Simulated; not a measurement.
# Band structure of 1T-SiSe₂ monolayer

1T-SiSe₂ monolayer, a = 3.474 Å in the plane. The plot shows bands taken from a PBE calculation by the program (a plane-wave cutoff of 420 eV and 18 × 18 × 1 k-points). Zero is the top of the valence band.

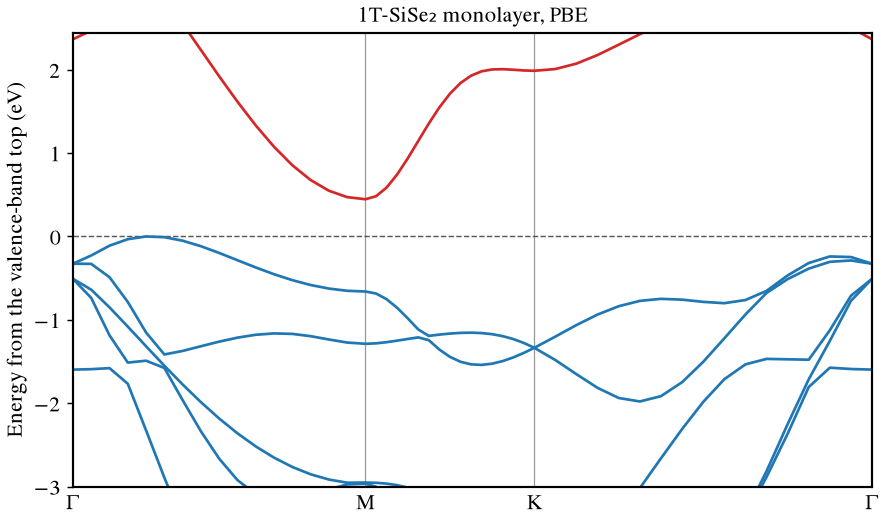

## Exercises

1. Where on the path is the highest filled state?
2. Where is the bottom of the conduction band?
3. Is the gap on this path direct, and how large is it?

## Answers

1. Between Γ and M (about 25 % of the way from Γ).
2. At M.
3. Indirect, 0.45 eV; the smallest vertical gap is 1.11 eV.

Gaps from PBE tend to fall short of measured ones, often by a third or more. Spin–orbit coupling isn't included.

The run (SCF, bands and DOS, PBE-D3(BJ), SiSe2, 3 atoms, k-mesh 18×18×1, cutoff 420 eV) took 13 s on 2 threads of Arm Neoverse V2, shared host.
